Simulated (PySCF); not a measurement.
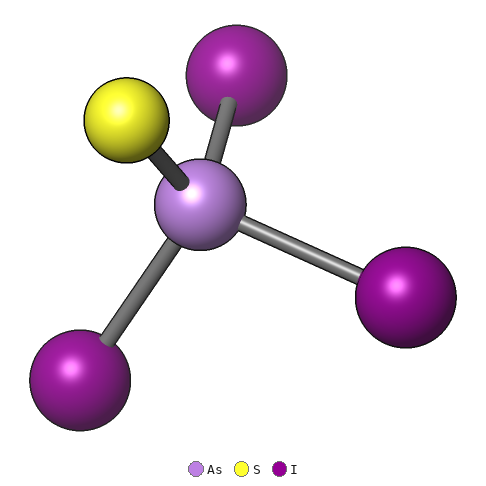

A ball-and-stick model of a molecule.

Question: What is the molecular formula?

Answer: AsSI3, 5 atoms: 1 arsenic, 1 sulfur and 3 iodine.

Question: Count the bonded pairs by element.

Answer: 3 As–I, 1 As–S. Sticks follow a distance rule.

More results for the same structure follow; atom numbers are the same in all pictures, views and colours differ. The geometry was computed by an optimisation with B3LYP/def2-SVP with core potentials.

### Symmetry

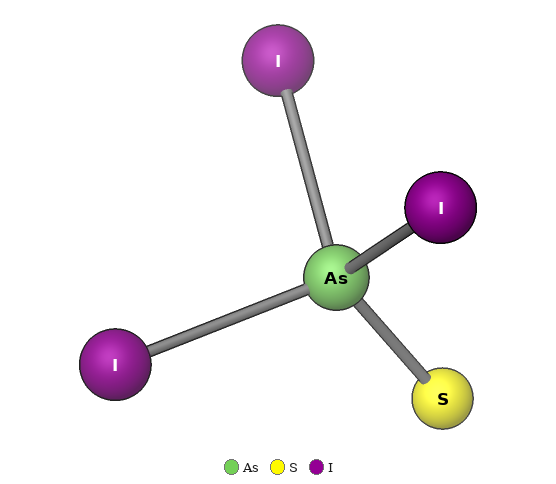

Depth is shown by fading: the farther an atom, the more it takes the colour of the background.

Question: List the symmetry elements and name the point group.

Answer: It has 1 C3 axis and 3 mirror planes, so the point group is C3v. The group has 6 operations. The geometry is achiral, and symmetry allows a dipole moment.

### Bond orders

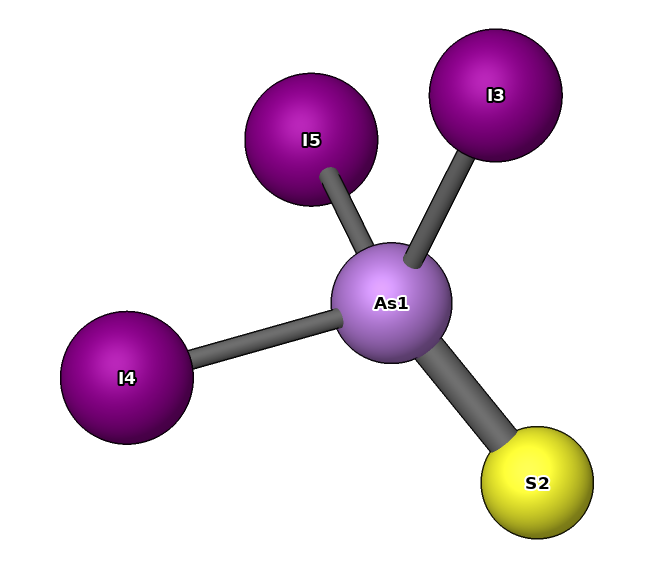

The thickness of each stick grows with its Mayer bond order. Level of theory: B3LYP/def2-SVP, core potentials on I (PySCF 2.14.0).

List the Mayer bond orders of As1–S2, As1–I3 (one bond of each equivalent set).

```
  bond  Mayer order  length (Å)
As1–S2         1.69       2.041
As1–I3         0.85       2.605
```

### Vibrations

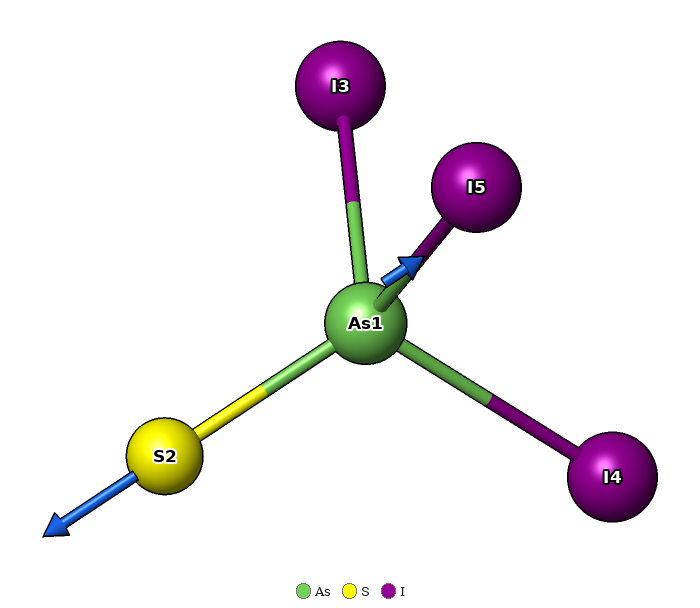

The arrows show one normal mode. Harmonic vibrations computed with RKS-based B3LYP, As def2-SVP, S def2-SVP, I def2-SVP with ECP28; scalar-relativistic core potentials; density fitting (PySCF 2.14.0) at a stationary point of the same level.

Question: Describe the motion.

Answer: Mostly As–S stretching.

Question: At what wavenumber does it lie?

Answer: 542 cm⁻¹, symmetry a1 in C3v, infrared intensity 58 km/mol; it is mode 9 of 9 counted from the lowest.

### Charges

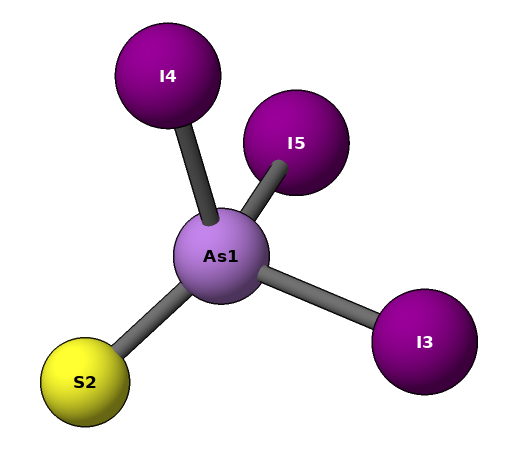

The questions are on Mulliken charges. Properties computed with RKS-based B3LYP, As def2-SVP, S def2-SVP, I def2-SVP with ECP28; scalar-relativistic core potentials; density fitting (PySCF 2.14.0).

Give the Mulliken charges atom by atom.

```csv
atom,value (e)
As1,0.22
S2,−0.18
I3,−0.01
I4,−0.01
I5,−0.01
```

### Thermal motion

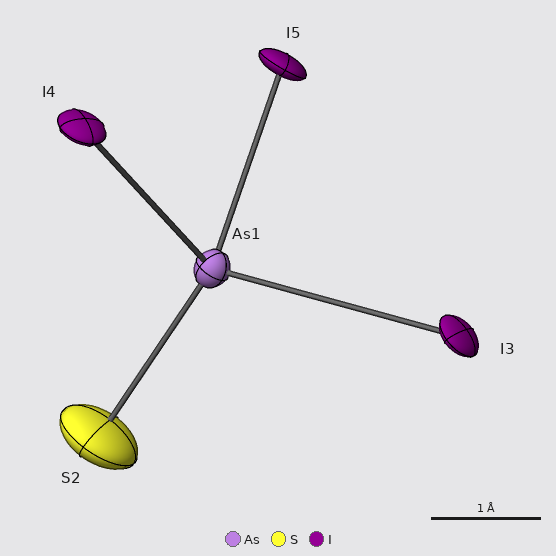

Displacement ellipsoids at the 50 % level, enlarged 1.5 times, from the internal vibrations of the free molecule (harmonic, no overall translation or rotation; no half-axis is drawn under 0.075 Å). Vibrations computed with RKS-based B3LYP, As def2-SVP, S def2-SVP, I def2-SVP with ECP28; scalar-relativistic core potentials; density fitting (PySCF 2.14.0). Temperature: 600 K.

Question: Which atom moves most?

Answer: S2, with U_eq = 0.0234 Å².

Give the displacement parameters, one line for each set of equivalent atoms.

```json
{"atom": "As1", "U_eq (Å²)": "0.0057", "rms amplitudes (Å)": "0.073, 0.073, 0.080"}
{"atom": "S2", "U_eq (Å²)": "0.0234", "rms amplitudes (Å)": "0.088, 0.177, 0.177"}
{"atom": "I3, I4, I5", "U_eq (Å²)": "0.0077", "rms amplitudes (Å)": "0.045, 0.099, 0.106"}
```

Mulliken values depend strongly on the basis set and can even reverse the polarity of a bond.

The PySCF run behind this (5 atoms in its input) took 81 s (wall time) on 4 threads of Arm Neoverse V2. The host was shared with other jobs.
